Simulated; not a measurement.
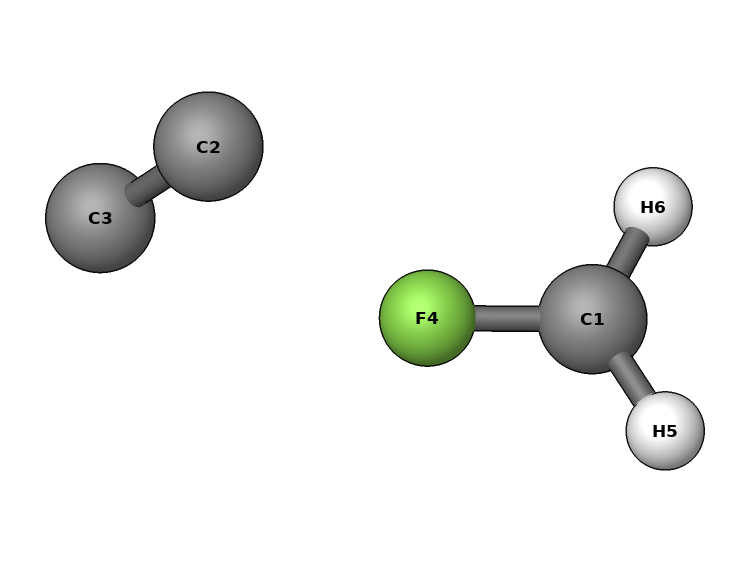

The questions are on Mulliken charges. State: charge +1, singlet. Computed geometry: PBE-D4/def2-SVP optimisation. No frequency run is at hand to confirm it as a minimum. Method: RKS PBE-D4/def2-SVP.

List the Mulliken charges.

| atom | value (e) |
| --- | --- |
| C1 | 0.35 |
| C2 | 0.06 |
| C3 | 0.09 |
| F4 | 0.10 |
| H5 | 0.20 |
| H6 | 0.20 |

Mulliken values depend strongly on the basis set and can even reverse the polarity of a bond.

The run behind this (6 atoms in its input) took 25 s of wall time on 2 threads of Arm Neoverse V1. The host was shared, and the program was a development build.
